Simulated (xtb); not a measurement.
**C2HFN+ (SMILES Fc1[cH+]n1) at GFN2-xTB**

What is the vertical electron affinity of C2HFN+ at GFN2-xTB? 

Program for the calculation: xtb 6.7.1.

## Step 1: The structure to begin with

C2HFN+: 5 atoms, total charge +1, spin state singlet. SMILES: `Fc1[cH+]n1`. Geometry: relaxed at GFN2-xTB.

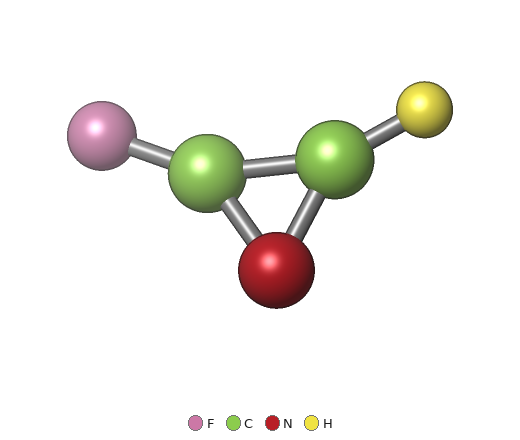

The structure, seen from a chosen angle (fluorine pink, carbon green, nitrogen red, hydrogen yellow).

## Step 2: Energy and gradient at GFN2-xTB

geom.xyz

```xyz
5
start
F      0.149560    -1.546570     1.034770
C     -0.050600    -0.614570     0.246480
C      0.095300     0.673310    -0.210680
N     -0.656780    -0.204000    -0.874210
H      0.462520     1.691830    -0.196360
```

On the command line:

```console
$ xtb geom.xyz --gfn 2 --grad --chrg 1 --parallel 1 > geom.out
```

Standard output, shortened:

```text
* xtb version 6.7.1
[...]
          :  # basis functions                  17          :
[...]
          :  # electrons                        20          :
[...]
          :  Hamiltonian                  GFN2-xTB          :
[...]
          :  net charge                          1          :
          :  unpaired electrons                  0          :
[...]
   *** convergence criteria satisfied after 10 iterations ***
[...]
         ::                     SUMMARY                     ::
         :::::::::::::::::::::::::::::::::::::::::::::::::::::
         :: total energy             -11.773458868708 Eh    ::
         :: gradient norm              0.000677897537 Eh/a0 ::
         :: HOMO-LUMO gap              2.765708558521 eV    ::
         ::.................................................::
         :: SCC energy               -11.906497762880 Eh    ::
         :: -> isotropic ES            0.170425335003 Eh    ::
         :: -> anisotropic ES         -0.005525766275 Eh    ::
         :: -> anisotropic XC          0.014026089073 Eh    ::
         :: -> dispersion             -0.001375998157 Eh    ::
         :: repulsion energy           0.133038894172 Eh    ::
         :: add. restraining           0.000000000000 Eh    ::
         :: total charge               1.000000000000 e     ::
         :::::::::::::::::::::::::::::::::::::::::::::::::::::
[...]
        10        2.0000           -0.7422691             -20.1982 (HOMO)
        11                         -0.6406312             -17.4325 (LUMO)
[...]
     #   Z          covCN         q      C6AA      α(0)
     1   9 F        0.785     0.092     8.618     3.468
     2   6 C        2.676     0.390    20.414     7.393
     3   6 C        2.816     0.148    24.780     8.156
     4   7 N        1.820     0.098    20.174     6.655
     5   1 H        0.925     0.272     0.797     1.396
[...]
     #   Z sym  total        # sym  WBO       # sym  WBO       # sym  WBO
 ---------------------------------------------------------------------------
     1   9 F    1.553 --     2 C    1.312     4 N    0.137     3 C    0.102
     2   6 C    3.839 --     1 F    1.312     4 N    1.293     3 C    1.223
     3   6 C    3.713 --     4 N    1.491     2 C    1.223     5 H    0.898
                             1 F    0.102
     4   7 N    2.936 --     3 C    1.491     2 C    1.293     1 F    0.137
     5   1 H    0.926 --     3 C    0.898
 ---------------------------------------------------------------------------
[...]
molecular dipole:
                 x           y           z       tot (Debye)
 q only:        0.131       0.299       0.039
   full:        0.317       0.374       0.277       1.430
molecular quadrupole (traceless):
[...]
          | TOTAL ENERGY              -11.773458868708 Eh   |
          | GRADIENT NORM               0.000677897537 Eh/α |
          | HOMO-LUMO GAP               2.765708558521 eV   |
           -------------------------------------------------
[...]
```

Standard error:

```text
normal termination of xtb
```

It took 0.03 s on 1 thread of Intel Xeon 6975P-C (Granite Rapids), shared host.

## Step 3: Doublet neutral C2HFN, same level

.CHRG

```
0
```

.UHF

```
1
```

start.xyz

```xyz
5

F      0.149560    -1.546570     1.034770
C     -0.050600    -0.614570     0.246480
C      0.095300     0.673310    -0.210680
N     -0.656780    -0.204000    -0.874210
H      0.462520     1.691830    -0.196360
```

On the command line:

```console
$ xtb start.xyz --grad --gfn2 --parallel 1 > start.out 2> xtb.err
```

Standard output, shortened:

```text
* xtb version 6.7.1
[...]
          :  # basis functions                  17          :
[...]
          :  # electrons                        21          :
[...]
          :  Hamiltonian                  GFN2-xTB          :
[...]
          :  net charge                          0          :
          :  unpaired electrons                  1          :
[...]
   *** convergence criteria satisfied after 14 iterations ***
[...]
         ::                     SUMMARY                     ::
         :::::::::::::::::::::::::::::::::::::::::::::::::::::
         :: total energy             -12.238185271501 Eh    ::
         :: gradient norm              0.234513210364 Eh/a0 ::
         :: HOMO-LUMO gap              0.280721917397 eV    ::
         ::.................................................::
         :: SCC energy               -12.371224165673 Eh    ::
         :: -> isotropic ES            0.020220428410 Eh    ::
         :: -> anisotropic ES          0.001742096370 Eh    ::
         :: -> anisotropic XC          0.007248932990 Eh    ::
         :: -> dispersion             -0.001743611783 Eh    ::
         :: repulsion energy           0.133038894172 Eh    ::
         :: add. restraining           0.000000000000 Eh    ::
         :: total charge              -0.000000000000 e     ::
         :::::::::::::::::::::::::::::::::::::::::::::::::::::
[...]
        11        0.9956           -0.2876124              -7.8263 (HOMO)
        12        0.0044           -0.2772960              -7.5456 (LUMO)
[...]
     #   Z          covCN         q      C6AA      α(0)
     1   9 F        0.785    -0.101    10.260     3.784
     2   6 C        2.676     0.301    21.893     7.657
     3   6 C        2.816     0.019    27.584     8.605
     4   7 N        1.820    -0.303    28.704     7.938
     5   1 H        0.925     0.085     1.931     2.173
[...]
molecular dipole:
                 x           y           z       tot (Debye)
 q only:        0.397       0.357       0.405
   full:        0.626       0.438       0.705       2.641
molecular quadrupole (traceless):
[...]
          | TOTAL ENERGY              -12.238185271501 Eh   |
          | GRADIENT NORM               0.234513210364 Eh/α |
          | HOMO-LUMO GAP               0.280721917397 eV   |
           -------------------------------------------------
[...]
```

Standard error:

```text
normal termination of xtb
```

It took 0.03 s on 1 thread of Intel Xeon 6975P-C (Granite Rapids), shared host.

## Step 4: Outcome

At GFN2-xTB:

| quantity | value |
| --- | --- |
| singlet C2HFN+: total energy | -11.77346 Eh |
| singlet C2HFN+: HOMO energy | -20.20 eV |
| singlet C2HFN+: LUMO energy | -17.43 eV |
| singlet C2HFN+: HOMO–LUMO gap | 2.77 eV |
| singlet C2HFN+: dispersion energy | -3.61 kJ/mol |
| singlet C2HFN+: largest force on an atom | 0.025 eV/Å |
| singlet C2HFN+: mean polarisability (D4 model) | 27.1 bohr³ |
| doublet neutral C2HFN: total energy | -12.23819 Eh |
| doublet neutral C2HFN: dipole moment | 2.64 D |
| doublet neutral C2HFN: HOMO energy (partly filled) | -7.83 eV |
| doublet neutral C2HFN: LUMO energy | -7.55 eV |
| doublet neutral C2HFN: dispersion energy | -4.58 kJ/mol |
| doublet neutral C2HFN: largest force on an atom | 8.323 eV/Å |
| doublet neutral C2HFN: mean polarisability (D4 model) | 30.2 bohr³ |
| vertical electron affinity (to the doublet neutral) | 12.646 eV |

**Reading.** At fixed nuclei the extra electron is bound by 12.65 eV (292 kcal/mol). No empirical shift is applied, and without it xTB methods put this difference several eV too high.
